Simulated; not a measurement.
# Relaxation around a Ti interstitial in Si

A Ti interstitial in Si, a crystal with space group Fd3̄m: neutral, in a supercell of 65 atoms whose total spin moment was set to 2 μB. The atoms were relaxed with PBE.

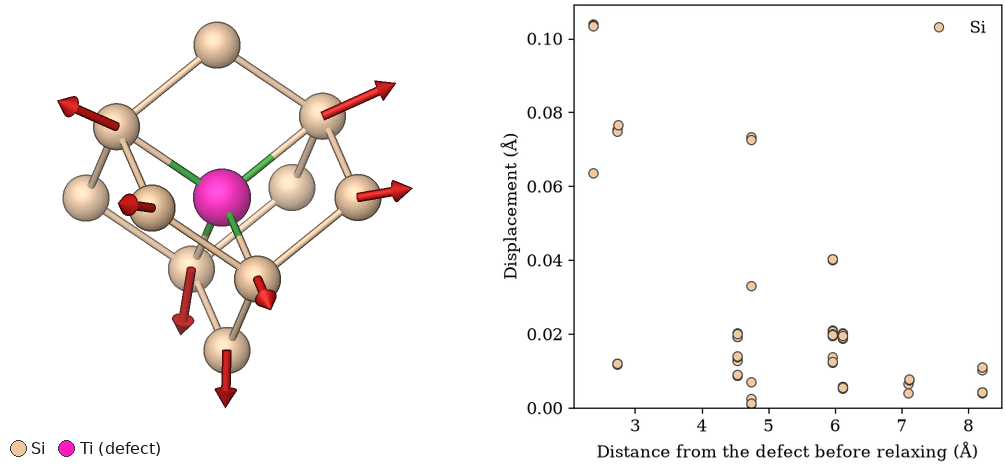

Left: the surroundings of the defect before relaxing, with arrows 14 times as long as the displacements. Right: how far each other atom moves.

The nearest neighbours of the Ti atom are four Si. Their distance from it grows from 2.37 to 2.46 Å on average. The largest displacement of another atom is 0.10 Å; beyond 5.5 Å, half the shortest distance between a defect and its periodic image, no atom moves by more than 0.05 Å.

Run time: 2.3 min on 4 threads of Arm Neoverse V2, shared host (relaxation of atoms, PBE, spin-polarised, TiSi64, 65 atoms, k-mesh 1×1×1, cutoff 420 eV).
